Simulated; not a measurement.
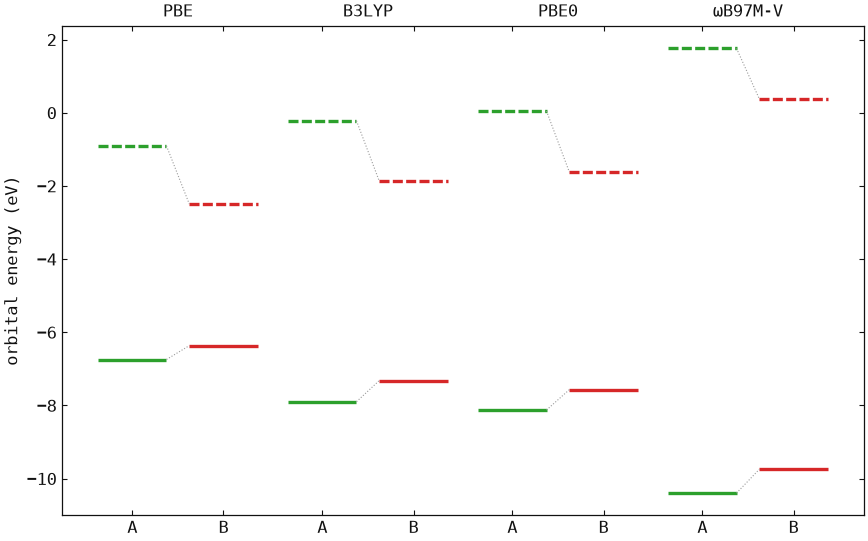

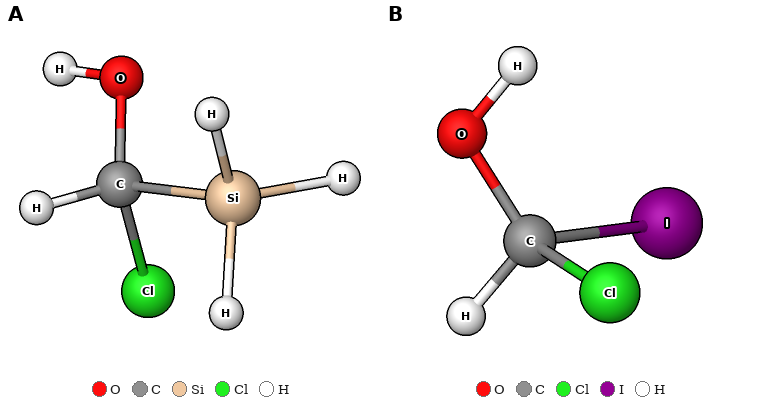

One change: A, CH₅ClOSi (SMILES O[C@H]([SiH3])Cl), becomes B, CH₂ClIO (SMILES O[C@H](Cl)I). SiH₃ on C is replaced by I. HOMO (solid) and LUMO (dashed) computed in def2-TZVPP at PBE0-D4/def2-TZVP geometries, both minima by their frequencies, gas phase. Empty levels above zero depend strongly on the basis.

Question: What does the change do to HOMO and LUMO?

Answer: PBE: the HOMO rises by 0.38 eV, the LUMO falls by 1.59 eV, and the separation goes from 5.84 to 3.87 eV. B3LYP: the HOMO rises by 0.58 eV, the LUMO falls by 1.65 eV, and the separation goes from 7.68 to 5.45 eV. PBE0: the HOMO rises by 0.56 eV, the LUMO falls by 1.67 eV, and the separation goes from 8.17 to 5.95 eV. ωB97M-V: the HOMO rises by 0.65 eV, the LUMO falls by 1.38 eV, and the separation goes from 12.15 to 10.12 eV.

Question: Do the functionals agree on the effect?

Answer: They agree on the direction for both levels; the HOMO shift lies between 0.38 and 0.65 eV and the LUMO shift between −1.67 and −1.38 eV, while the separations themselves differ by up to 6.3 eV between functionals.

Caveats: core potentials past krypton; spin-orbit coupling is left out, and with I it can shift these values.
